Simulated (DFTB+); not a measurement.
# Run report: C$_{3}$H$_{6}$AlF, geometry relaxation (part 1 of 3)

System: C$_{3}$H$_{6}$AlF.
Method: GFN1-xTB, R-SCC, dispersion built in (DFTB+ 25.1).

The geometry comes from this level: GFN2-xTB.

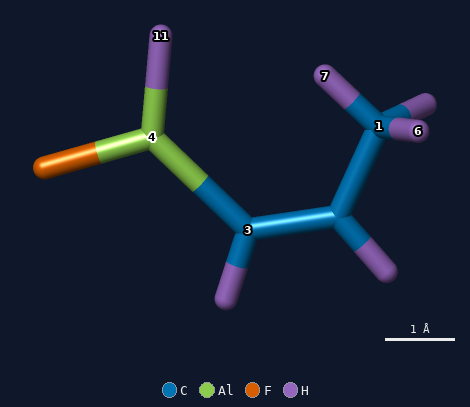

*The structure as given in the input (stick view, seen at a tilt; atoms are numbered from 1 in the order of the input). Sticks mark near contacts.*

Bond lengths as drawn: Al–C 1.97 Å, Al–F 1.65 Å, Al–H 1.53 Å, C–C 1.33 to 1.49 Å and C–H 1.09 to 1.10 Å.

## Input (dftb_in.hsd)
```
Geometry = xyzFormat {
  <<< "mol.xyz"
}

Driver = GeometryOptimisation {
  Optimiser = LBFGS {}
  MaxSteps = 100
  Convergence {
    GradElem = 0.001
  }
  AppendGeometries = Yes
}

Hamiltonian = xTB {
  Method = "GFN1-xTB"
}

Analysis {
  PrintForces = Yes
}

Options {
  WriteResultsTag = Yes
}

ParserOptions {
  ParserVersion = 14
}
```

## File mol.xyz
```
11

C      0.284070    -1.022580     1.107660
C      0.324620     0.461450     0.986460
C      0.015410     1.113980    -0.135350
Al    -0.546240     0.310660    -1.843980
F     -0.862940     1.292490    -3.131640
H      1.265700    -1.409440     1.381460
H     -0.027070    -1.458840     0.159360
H     -0.413460    -1.321150     1.890260
H      0.628540     0.990640     1.887270
H      0.082600     2.207200    -0.107200
H     -0.751220    -1.164420    -2.194320
```

Launched with:
```bash
dftb+ > output.log
```

## Output
```
|  DFTB+ development version (commit: a23bfb2)

Reading input file 'dftb_in.hsd'
Parser version: 14

--------------------------------------------------------------------------------

Processed input in HSD format written to 'dftb_pin.hsd'

Starting initialization...
--------------------------------------------------------------------------------
OpenMP threads:              1
Chosen random seed:          496187165
Current stacksize:           unlimited
Mode:                        Geometry optimisation relaxation
Self consistent charges:     Yes
SCC-tolerance:                 0.100000E-04
Max. scc iterations:                    100
Shell resolved Hubbard:      Yes
Spin polarisation:           No
Nr. of up electrons:            14.000000
Nr. of down electrons:          14.000000
Periodic boundaries:         No
Electronic solver:           Relatively robust
Mixer:                       Broyden mixer
Mixing parameter:                  0.200000
Nr. of chrg. vec. in memory:            100
Max. SCC-cycles:                        100
Max. nr. of geometry steps:             100
tblite library version:      0.3.0
-> parametrization:          GFN1-xTB
-> repulsion:                Yes
-> dispersion:               Yes
-> halogen bonding:          Yes
-> electrostatics:           Yes
   -> isotropic:             Yes
   -> anisotropic:           No
   -> third-order:           Yes
Electronic temperature:              0.950045E-03 H      0.258520E-01 eV
Initial charges:             Set automatically (system chrg:   0.000E+00)
Included shells:             C:  s, p
                            Al:  s, p, d
                             F:  s, p
                             H:  s, s2
Extra options:
                             Mulliken analysis
                             Force calculation
Force type                   original

--------------------------------------------------------------------------------

***  Geometry step: 0

 iSCC Total electronic   Diff electronic      SCC error
    1   -0.16137046E+02    0.00000000E+00    0.11731609E+01
    2   -0.16168291E+02   -0.16137046E+02    0.86472731E+00
    3   -0.16143510E+02   -0.31245639E-01    0.36061271E+00
    4   -0.16171840E+02    0.24781246E-01    0.23172841E+00
    5   -0.16195244E+02   -0.28329858E-01    0.57575315E-01
    6   -0.16196248E+02   -0.23404047E-01    0.14352205E-01
    7   -0.16196322E+02   -0.10037683E-02    0.22476067E-02
    8   -0.16196322E+02   -0.74125067E-04    0.18674827E-02
    9   -0.16196323E+02   -0.64437051E-06    0.93789815E-03
   10   -0.16196323E+02   -0.35136227E-06    0.13909615E-03
   11   -0.16196323E+02   -0.72826126E-07    0.78669333E-04
   12   -0.16196323E+02    0.64315131E-09    0.75533511E-05

Total Energy:                      -16.0335466449 H         -436.2950 eV
Extrapolated to 0K:                -16.0335466449 H         -436.2950 eV
Total Mermin free energy:          -16.0335466449 H         -436.2950 eV
Force related energy:              -16.0335466449 H         -436.2950 eV

total energy  -1.6033547E+01 H       energy change -1.6033547E+01 H
gradient norm  1.5318588E-02 H/a0    max. gradient  6.1398369E-03 H/a0
step length    0.0000000E+00 a0      max. step      0.0000000E+00 a0

--------------------------------------------------------------------------------

***  Geometry step: 1

 iSCC Total electronic   Diff electronic      SCC error
    1   -0.16195784E+02    0.00000000E+00    0.24331862E-02
    2   -0.16195785E+02    0.53917407E-03    0.88935945E-03
    3   -0.16195785E+02   -0.13367875E-05    0.79082904E-03
    4   -0.16195785E+02   -0.35916316E-06    0.23887837E-03
    5   -0.16195785E+02   -0.26151607E-07    0.45410466E-04
    6   -0.16195785E+02   -0.32277470E-08    0.11749532E-04
    7   -0.16195785E+02   -0.39874593E-09    0.57041378E-05

Total Energy:                      -16.0337417175 H         -436.3003 eV
Extrapolated to 0K:                -16.0337417175 H         -436.3003 eV
Total Mermin free energy:          -16.0337417175 H         -436.3003 eV
Force related energy:              -16.0337417175 H         -436.3003 eV

total energy  -1.6033742E+01 H       energy change -1.9507267E-04 H
gradient norm  1.0867865E-02 H/a0    max. gradient  4.2154990E-03 H/a0
step length    1.5318588E-02 a0      max. step      6.1398369E-03 a0

--------------------------------------------------------------------------------

***  Geometry step: 2

 iSCC Total electronic   Diff electronic      SCC error
    1   -0.16193443E+02    0.00000000E+00    0.56159569E-02
    2   -0.16193449E+02    0.23427846E-02    0.23617004E-02
    3   -0.16193451E+02   -0.67374266E-05    0.16759272E-02
    4   -0.16193451E+02   -0.20299069E-05    0.52632198E-03
    5   -0.16193451E+02   -0.10368235E-06    0.10886494E-03
    6   -0.16193451E+02   -0.19521945E-07    0.39717057E-04
    7   -0.16193451E+02   -0.21307436E-08    0.16998187E-04
    8   -0.16193451E+02   -0.98054898E-10    0.27657595E-05

Total Energy:                      -16.0340055196 H         -436.3075 eV
Extrapolated to 0K:                -16.0340055196 H         -436.3075 eV
Total Mermin free energy:          -16.0340055196 H         -436.3075 eV
Force related energy:              -16.0340055196 H         -436.3075 eV

total energy  -1.6034006E+01 H       energy change -2.6380208E-04 H
gradient norm  8.5854562E-03 H/a0    max. gradient  4.4664140E-03 H/a0
step length    4.0395307E-02 a0      max. step      1.5619246E-02 a0

--------------------------------------------------------------------------------

***  Geometry step: 3

 iSCC Total electronic   Diff electronic      SCC error
    1   -0.16192756E+02    0.00000000E+00    0.23328720E-02
    2   -0.16192756E+02    0.69588409E-03    0.93492350E-03
    3   -0.16192757E+02   -0.76257283E-06    0.51818534E-03
    4   -0.16192757E+02   -0.22528955E-06    0.16883122E-03
    5   -0.16192757E+02   -0.85160501E-08    0.34810469E-04
    6   -0.16192757E+02   -0.22801885E-08    0.90325828E-05

Total Energy:                      -16.0341022282 H         -436.3101 eV
Extrapolated to 0K:                -16.0341022282 H         -436.3101 eV
Total Mermin free energy:          -16.0341022282 H         -436.3101 eV
Force related energy:              -16.0341022282 H         -436.3101 eV

total energy  -1.6034102E+01 H       energy change -9.6708588E-05 H
gradient norm  9.0776740E-03 H/a0    max. gradient  4.7883014E-03 H/a0
step length    2.0560603E-02 a0      max. step      7.7366584E-03 a0

--------------------------------------------------------------------------------

***  Geometry step: 4

 iSCC Total electronic   Diff electronic      SCC error
    1   -0.16191326E+02    0.00000000E+00    0.54881403E-02
    2   -0.16191330E+02    0.14300830E-02    0.24593644E-02
    3   -0.16191330E+02   -0.30390583E-05    0.10694027E-02
    4   -0.16191330E+02   -0.92200007E-06    0.30492026E-03
    5   -0.16191330E+02   -0.31462768E-07    0.52586290E-04
    6   -0.16191330E+02   -0.11301289E-07    0.23118183E-04
    7   -0.16191330E+02   -0.80898843E-09    0.97986925E-05

Total Energy:                      -16.0343424411 H         -436.3167 eV
Extrapolated to 0K:                -16.0343424411 H         -436.3167 eV
Total Mermin free energy:          -16.0343424411 H         -436.3167 eV
Force related energy:              -16.0343424411 H         -436.3167 eV

total energy  -1.6034342E+01 H       energy change -2.4021288E-04 H
gradient norm  9.9608499E-03 H/a0    max. gradient  4.3891762E-03 H/a0
step length    6.3001510E-02 a0      max. step      2.8744612E-02 a0

--------------------------------------------------------------------------------

***  Geometry step: 5

 iSCC Total electronic   Diff electronic      SCC error
    1   -0.16191268E+02    0.00000000E+00    0.34160197E-02
    2   -0.16191269E+02    0.62127476E-04    0.16523027E-02
    3   -0.16191269E+02   -0.77933879E-06    0.49643577E-03
    4   -0.16191269E+02   -0.21000580E-06    0.18220224E-03
    5   -0.16191269E+02   -0.88452516E-08    0.18246417E-04
    6   -0.16191269E+02   -0.43266759E-08    0.11079532E-04
    7   -0.16191269E+02   -0.89798391E-10    0.52380488E-05

Total Energy:                      -16.0345150832 H         -436.3214 eV
Extrapolated to 0K:                -16.0345150832 H         -436.3214 eV
Total Mermin free energy:          -16.0345150832 H         -436.3214 eV
Force related energy:              -16.0345150832 H         -436.3214 eV

total energy  -1.6034515E+01 H       energy change -1.7264208E-04 H
gradient norm  8.8560725E-03 H/a0    max. gradient  2.9319999E-03 H/a0
step length    5.5325221E-02 a0      max. step      2.9039747E-02 a0

--------------------------------------------------------------------------------

***  Geometry step: 6

 iSCC Total electronic   Diff electronic      SCC error
    1   -0.16192317E+02    0.00000000E+00    0.23460107E-02
    2   -0.16192317E+02   -0.10471900E-02    0.14319538E-02
    3   -0.16192317E+02   -0.26434763E-06    0.46153236E-03
    4   -0.16192317E+02   -0.71740395E-07    0.13860135E-03
    5   -0.16192317E+02   -0.43133284E-08    0.10457362E-04
    6   -0.16192317E+02   -0.46548436E-08    0.42679843E-05

Total Energy:                      -16.0346384910 H         -436.3247 eV
Extrapolated to 0K:                -16.0346384910 H         -436.3247 eV
Total Mermin free energy:          -16.0346384910 H         -436.3247 eV
Force related energy:              -16.0346384910 H         -436.3247 eV

total energy  -1.6034638E+01 H       energy change -1.2340783E-04 H
gradient norm  6.1894332E-03 H/a0    max. gradient  2.2464280E-03 H/a0
step length    4.6543938E-02 a0      max. step      2.6289018E-02 a0

--------------------------------------------------------------------------------

***  Geometry step: 7

 iSCC Total electronic   Diff electronic      SCC error
    1   -0.16193532E+02    0.00000000E+00    0.13591772E-02
    2   -0.16193532E+02   -0.12155015E-02    0.10870228E-02
    3   -0.16193533E+02   -0.88511996E-07    0.30915903E-03
    4   -0.16193533E+02   -0.24839235E-07    0.43951018E-04
    5   -0.16193533E+02   -0.13024721E-07    0.12338495E-04
    6   -0.16193533E+02   -0.50410875E-09    0.31879394E-05

Total Energy:                      -16.0346916063 H         -436.3262 eV
Extrapolated to 0K:                -16.0346916063 H         -436.3262 eV
Total Mermin free energy:          -16.0346916063 H         -436.3262 eV
Force related energy:              -16.0346916063 H         -436.3262 eV

total energy  -1.6034692E+01 H       energy change -5.3115313E-05 H
gradient norm  4.9286022E-03 H/a0    max. gradient  2.4750151E-03 H/a0
step length    2.0320015E-02 a0      max. step      1.0908187E-02 a0

--------------------------------------------------------------------------------

***  Geometry step: 8

 iSCC Total electronic   Diff electronic      SCC error
    1   -0.16194606E+02    0.00000000E+00    0.12421564E-02
    2   -0.16194606E+02   -0.10732414E-02    0.99817977E-03
    3   -0.16194606E+02   -0.82309626E-07    0.32961031E-03
    4   -0.16194606E+02   -0.20228423E-07    0.59427495E-04
    5   -0.16194606E+02   -0.10396494E-07    0.17018855E-04
    6   -0.16194606E+02   -0.92753893E-09    0.58725566E-05

Total Energy:                      -16.0347334287 H         -436.3273 eV
Extrapolated to 0K:                -16.0347334287 H         -436.3273 eV
Total Mermin free energy:          -16.0347334287 H         -436.3273 eV
Force related energy:              -16.0347334287 H         -436.3273 eV

total energy  -1.6034733E+01 H       energy change -4.1822370E-05 H
gradient norm  4.8943456E-03 H/a0    max. gradient  2.2213877E-03 H/a0
step length    1.6677120E-02 a0      max. step      7.2737595E-03 a0

--------------------------------------------------------------------------------

***  Geometry step: 9

 iSCC Total electronic   Diff electronic      SCC error
    1   -0.16195593E+02    0.00000000E+00    0.12220712E-02
    2   -0.16195593E+02   -0.98708099E-03    0.79401858E-03
    3   -0.16195593E+02   -0.32691701E-06    0.43097905E-03
    4   -0.16195593E+02   -0.95904355E-07    0.87604012E-04
    5   -0.16195593E+02   -0.75464719E-08    0.21041589E-04
    6   -0.16195593E+02   -0.23978117E-08    0.51403169E-05

Total Energy:                      -16.0347840654 H         -436.3287 eV
Extrapolated to 0K:                -16.0347840654 H         -436.3287 eV
Total Mermin free energy:          -16.0347840654 H         -436.3287 eV
Force related energy:              -16.0347840654 H         -436.3287 eV

total energy  -1.6034784E+01 H       energy change -5.0636717E-05 H
gradient norm  5.4616218E-03 H/a0    max. gradient  2.1798698E-03 H/a0
step length    2.3846004E-02 a0      max. step      1.0844831E-02 a0

--------------------------------------------------------------------------------

***  Geometry step: 10
```

Cost: the DFTB+ run behind this (11 atoms in its input) took 0.26 s (wall time) on one thread of Intel Xeon 6975P-C (Granite Rapids). The host was shared with other jobs.
